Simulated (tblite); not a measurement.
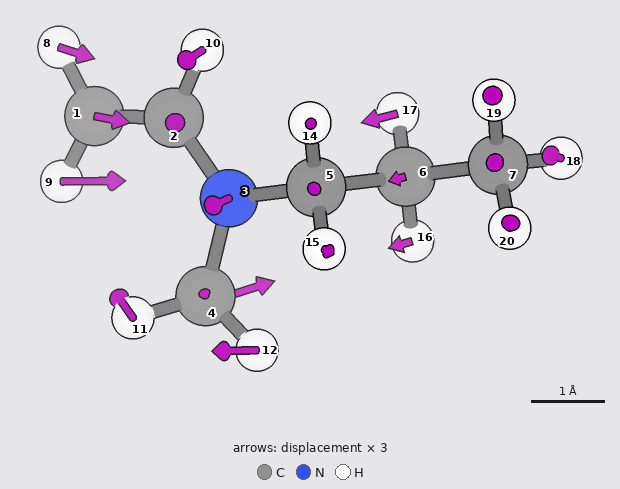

This is a relaxation of C₆H₁₃N. The starting structure is drawn; purple arrows show the displacements, 3 times their true length. The two geometries are superimposed by the best rigid fit.

Style: ball-and-stick. Shown at a tilt.

Level of theory: GFN2-xTB geometry optimisation, gas phase (tblite 0.8.0). 

What did the optimiser do to the structure, and how much energy did it gain?

Over 83 geometry steps the energy falls by 14.2 kJ/mol. The atom that moves furthest after the best rigid fit is an H atom (0.35 Å). By element the largest moves are H 0.35 Å, N 0.27 Å, C 0.18 Å. Among the contacts that change: C–N 1.404 → 1.375 Å, C–N 1.461 → 1.443 Å, C–H 1.105 → 1.088 Å, C–H 1.088 → 1.074 Å. Among the angles between lasting bonds that change: N–C–C 109.8° → 113.9°, C–N–C 121.8° → 118.4°, N–C–H 112.0° → 109.1°. The run took 0.39 s on 1 thread of Arm Neoverse V2, with other jobs on the host.
